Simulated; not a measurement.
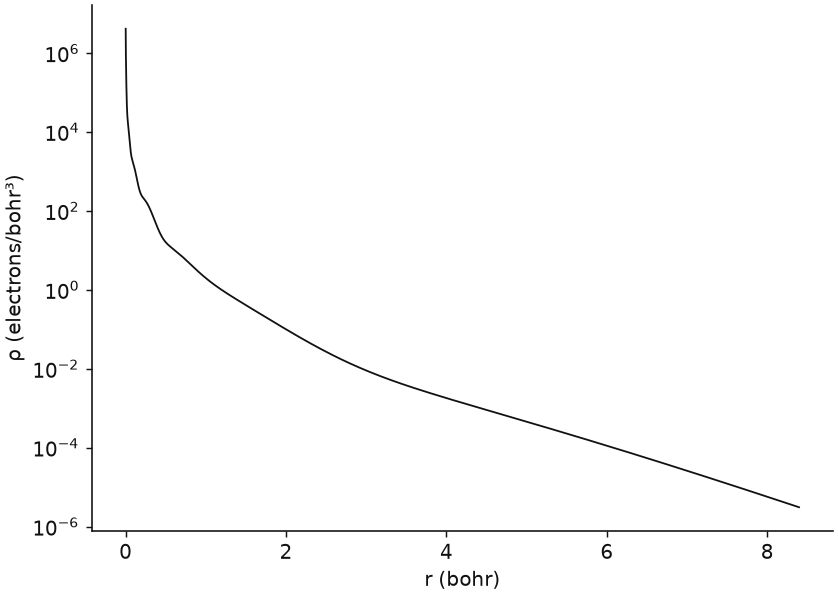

The Cf⁺ ion; electrons: [Rn] 5f10 7s1 (5f5/2: 6, 5f7/2: 4). Method: Dirac Kohn-Sham, PBE, spin-unpolarised, spherical densities, finite nucleus; computed with the in-house radial solver.

The plot shows the electron density ρ(r) on a logarithmic scale.

**What does the plot show?**

The density falls from 4.2×10⁶ electrons/bohr³ at the inner end (r = 0.00051 bohr) to 0.001 at r = 4.43 bohr, a common measure of the size of an atom or ion. The highest occupied orbital, 7s (⟨r⟩ = 3.59 bohr, −9.33 eV), is also the most diffuse and sets the fall-off far out: over the last part drawn ln ρ falls by 1.5 per bohr, against 2√(−2ε) = 1.7 for the pure exponential. The steps in the slope mark the shells; the radial density has its minima at 0.017, 0.067 and 0.19 bohr.

Timing: the run behind this needed 0.26 s of wall time on one thread (processor not recorded).
